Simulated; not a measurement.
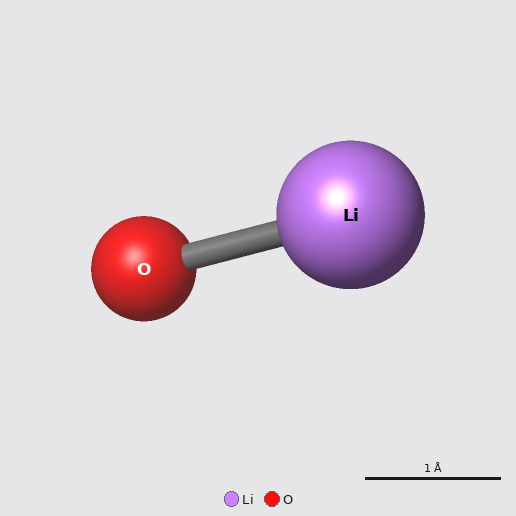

The species is neutral and a spin doublet. Geometry: a fixed input geometry, not necessarily a minimum. Basis: def2-SVP. Computed at fixed atoms with the program. R, U and RO name restricted, unrestricted and restricted open-shell orbitals; core potentials come with def2 and Stuttgart sets past Kr, some runs use density fitting (about 1 meV), and each entry rests on the lowest determinant that the runs found.

```xyz
2
charge 0, multiplicity 2
Li    0.0000    0.0000    0.0000
O     0.0000    0.0000    1.7724
```

Give total energies (hartree) and correlation energies for RO-CCSD(T) (1 frozen); U-CCSD(T) (1 frozen).

| method | energy (Eh) | correlation (mEh) |
| --- | --- | --- |
| RO-CCSD(T) (1 frozen) | -82.3715 | -170.4 |
| U-CCSD(T) (1 frozen) | -82.3715 | -167.0 |
